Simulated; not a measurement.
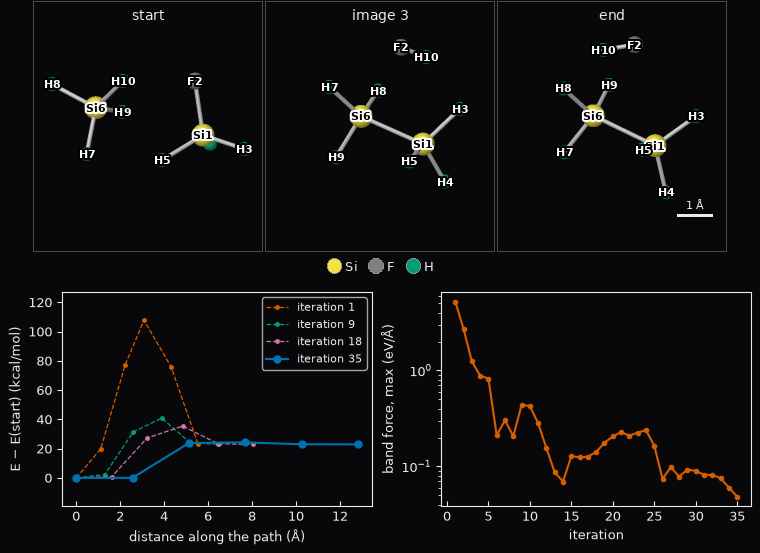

A search for the minimum-energy path of Si₂H₇F, made up at the start of SiH₃F and SiH4 by the nudged elastic band. Images are numbered from 0 (start) to 5 (end). The plot follows the band through its iterations. A ball-and-stick model, seen from a free direction.

All numbers below come from an electronic-structure code, RKS PBE0/def2-SVP. Run with 4 movable images; no climbing image; force threshold 0.05 eV/Å; iteration limit 60; starting path through a guess of the saddle point.

How did the profile develop, and is the result final?

Answer. The run is converged, with reservations. The band converged in 35 iterations. The largest component of the band force went from 5.2 to 0.049 eV/Å. No image climbed, so unless symmetry puts the highest image on the saddle point, the true maximum along this path can be higher. The first iteration put the highest image at 107.8 kcal/mol. Forward barrier 24.3 kcal/mol, backward barrier 1.4 kcal/mol, with image 3 at the top; the reaction energy is +22.9 kcal/mol.

Limits of the set-up: the start holds two separate molecules, 2.8 Å apart at their closest, whose relative position is a soft coordinate and is computed without a dispersion correction.

A run of the PBE0/def2-SVP path search behind this (10 atoms in its input) took 3.8 min of wall time on 2 threads of Arm Neoverse V1, with a peak memory of 0.17 GiB. Command: `dft run input.yaml --threads 2 --pin off --max-ram 3072MiB --backend cpu --events-out ev --progress --plain --runs-dir out`. The host was shared, and the program was a development build.
